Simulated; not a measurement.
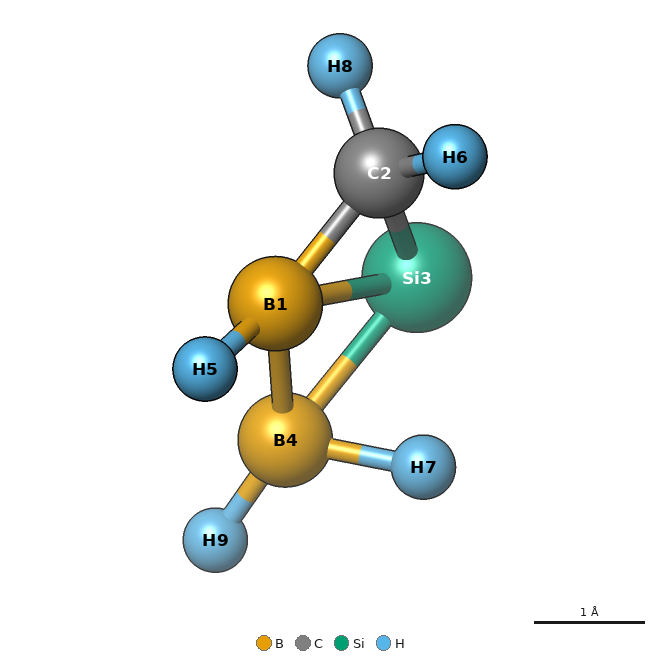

Orthographic view. Depth is shown by fading: the farther an atom, the more it takes the colour of the background. State: charge +1, singlet. The computed structure is the end point of a PBE-D4/def2-SVP optimisation. No frequency run is at hand to confirm it as a minimum.

Write a Z-matrix (Å, degrees) in the order of the atom numbers, with these reference atoms: 2 to 1; 3 to 2, 1; 4 to 1, 2, 3; 5 to 1, 2, 3; 6 to 2, 1, 5; 7 to 4, 1, 5; 8 to 2, 6, 1; 9 to 4, 7, 3.

```
B  
C    1   1.526
Si   2   1.939   1    73.2
B    1   1.715   2   123.2   3     8.4
H    1   1.223   2   134.3   3   160.9
H    2   1.108   1   120.5   5    36.8
H    4   1.316   1    92.9   5  -105.6
H    2   1.115   6   110.5   1   145.2
H    4   1.200   7   116.1   3   141.6
```

Run time: the run behind this (9 atoms in its input) needed 66 s (wall time) on 2 threads of Arm Neoverse V1. The host was shared, and the program was a development build.
